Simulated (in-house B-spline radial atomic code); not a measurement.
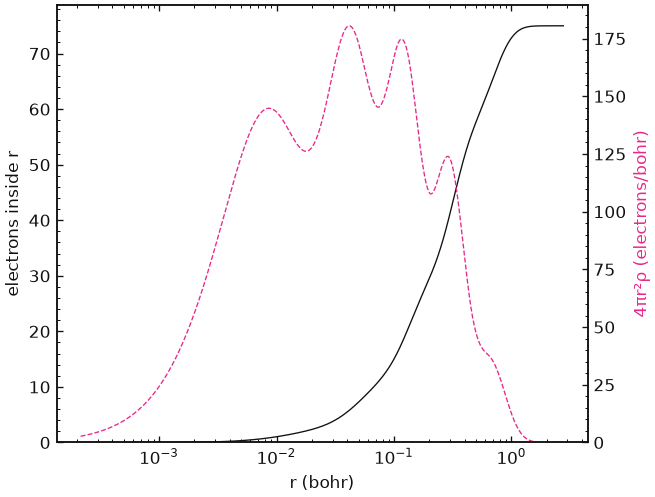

The neptunium ion Np¹⁸⁺; electrons: [Ar] 3d10 4s2 4p5 4d10 4f14 5s2 5p6 5d8 (4p1/2: 1, 4p3/2: 4, 5d3/2: 3.2, 5d5/2: 4.8). Level of theory: Dirac-Hartree-Fock, average of configuration, Fermi nucleus, basis-set limit. Computed with an in-house B-spline radial code.

```
Z = 93
electrons = 75.0
configuration = 1s2 2s2 2p6 3s2 3p6 3d10 4s2 4p-1 4p+4 4d10 4f14 5s2 5p6 5d8
hamiltonian = dirac
method = hf
spin_polarised = False
nucleus = fermi
rms_radius = 5.743554869145866
mass_number = 237
atomic_mass = 237.04817164
speed_of_light = 137.035999084
```

The plot shows the number of electrons inside radius r (solid) and the radial density 4πr²ρ (dashed).

Question: Read the plot.

Answer: The count levels off at 75 electrons. Half of them lie within 0.270 bohr, 90 % within 0.755 bohr and 99 % within 1.17 bohr. The radial density has minima at 0.018, 0.073 and 0.21 bohr, where the count stands at 2.1, 10.9 and 30.3; these part the shells that the density resolves.

Run time: the calculation behind this needed 0.94 s on one thread (processor not recorded).
